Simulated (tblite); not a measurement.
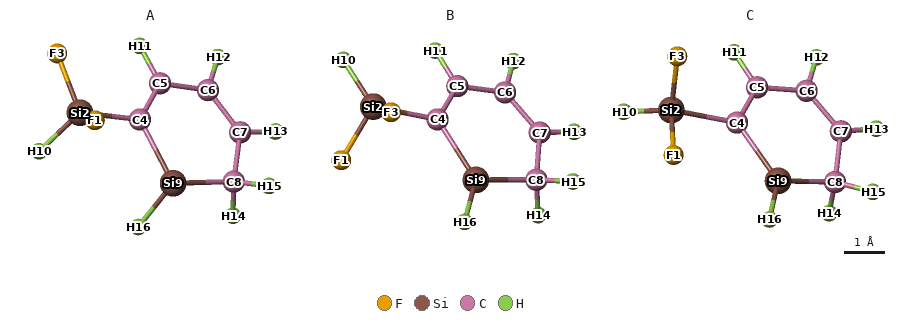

3 geometries from one relaxation of C₅H₇F₂Si₂ (charge +1), in shuffled order. Style: ball-and-stick. Shown at a tilt.

All numbers below come from tblite, GFN2-xTB geometry optimisation, gas phase. 

Order the frames from highest to lowest energy.

Answer. A, C, B. They are steps 0, 88, 174, at +1.042 eV, +0.055 eV relative to the last. The atom that moves furthest after the best rigid fit is F1 (2.54 Å). By element the largest moves are F 2.54 Å, H 2.32 Å, Si 0.25 Å, C 0.18 Å. Among the contacts that change: Si2–C4 1.827 → 1.910 Å, Si2–H10 1.470 → 1.433 Å, Si9–H16 1.479 → 1.452 Å, Si2–F3 1.617 → 1.594 Å. Bond angles that change, for instance: C4–Si9–H16 109.4° → 129.4°, C8–Si9–H16 109.6° → 122.8°, Si2–C4–Si9 111.3° → 119.1°. Among other motions, torsion angles change about Si2–C4 by about 115°. Over 174 geometry steps the energy falls by 1.042 eV.

Cost: the GFN2-xTB geometry optimisation behind this (16 atoms in its input) took 1.6 s (wall time) on one thread of Arm Neoverse V1, with a peak memory of 0.18 GiB. The host was shared with other jobs, which can slow a run.
